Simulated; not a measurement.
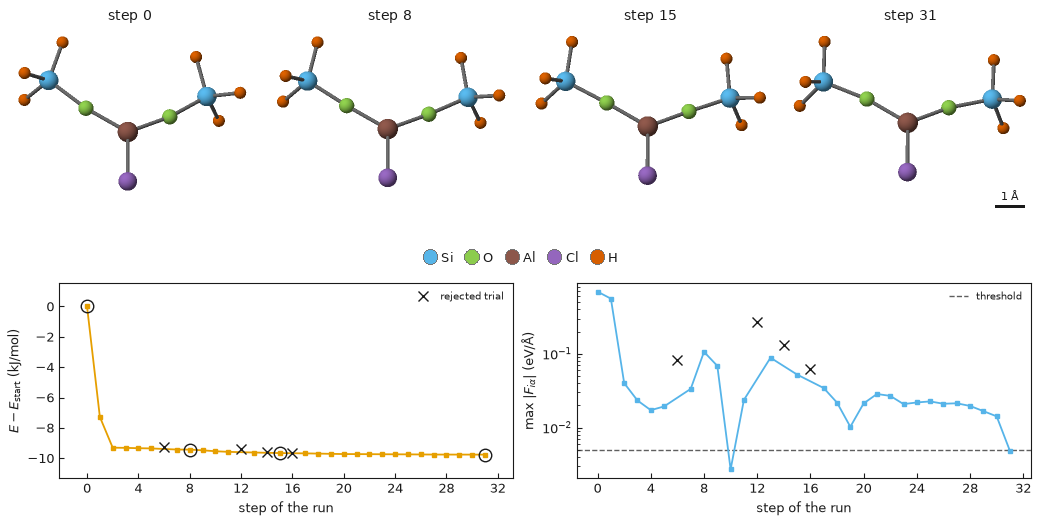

Frames of a relaxation of AlSi$_{2}$H$_{6}$O$_{2}$Cl, marked on the history of the run. The picture is a ball-and-stick view, seen at a tilt.

The start comes from PBE-D4/def2-SVP.

The calculation used an electronic-structure code, RKS PBE0-D4/def2-TZVP. (force threshold 0.005 eV/Å; at most 150 steps)

### Describe the path.

The largest moves after the best rigid fit, 0.63 Å, are those of H atoms. Largest moves by element: H 0.63 Å, Cl 0.41 Å, O 0.40 Å, Al 0.39 Å, Si 0.21 Å. Among the contacts that change: O–Si 1.664 → 1.627 Å, Al–O 1.692 → 1.663 Å, H–Si 1.506 → 1.486 Å, Al–Cl 2.094 → 2.078 Å. The energy falls by 9.76 kJ/mol in 27 accepted moves (31 points after the start). The largest force component goes from 0.7 to 0.0048 eV/Å. The line search rejected the trial steps at points 6, 12, 14, 16 of the run, counted from 0. The forces were under the threshold at step 10 (counted from 0), but the run went on from there. The run took 3.3 min on 4 threads of Arm Neoverse V1, with other jobs on the host. From step 0 to 8: H atoms move most (0.18 Å), energy −9.43 kJ/mol. From step 8 to 15: H atoms move most (0.19 Å), energy −0.23 kJ/mol. From step 15 to 31: H atoms move most (0.26 Å), energy −0.10 kJ/mol.
